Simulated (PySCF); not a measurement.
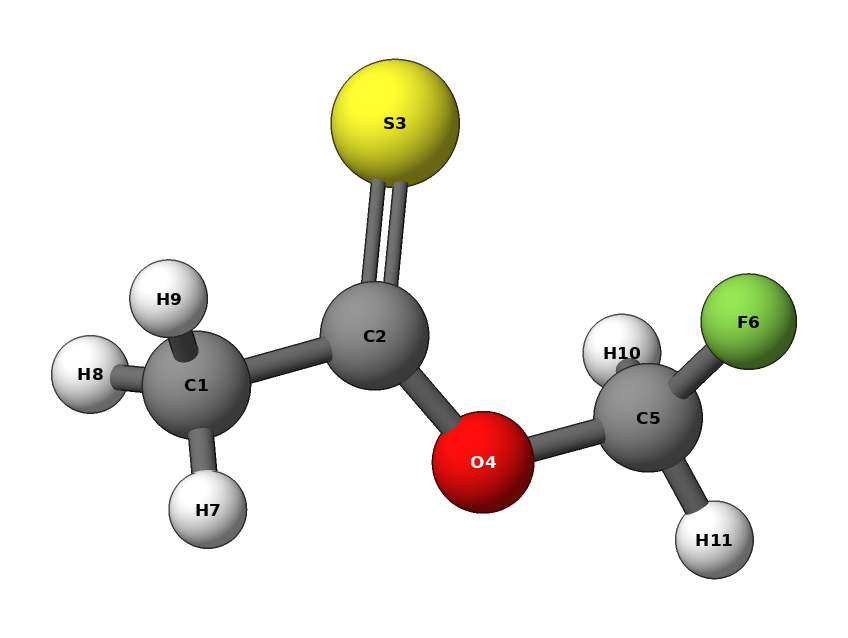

The questions are on isotropic NMR shieldings of the H atoms. Geometry: a frame of a GFN2-xTB molecular-dynamics simulation, not a minimum. Method: GIAO PBE0/pcSseg-1 NMR shielding, non-relativistic, gas phase (PySCF 2.14.0).

Question: Which H atom is the most shielded (lowest chemical shift)?

Answer: H7 (30.80 ppm).

Question: Which H atom is the least shielded (highest chemical shift)?

Answer: H10 (24.96 ppm).

Question: How wide is the range of H shifts?

Answer: 5.84 ppm.

Give the isotropic NMR shieldings of the H atoms atom by atom.

| atom | σ (ppm) |
| --- | --- |
| H7 | 30.80 |
| H8 | 29.01 |
| H9 | 29.25 |
| H10 | 24.96 |
| H11 | 26.04 |

Cost: the PBE0/pcSseg-1 NMR shielding run behind this (11 atoms in its input) took 9.2 s on one thread of Arm Neoverse V2, with a peak memory of 0.69 GiB. The host was shared with other jobs.
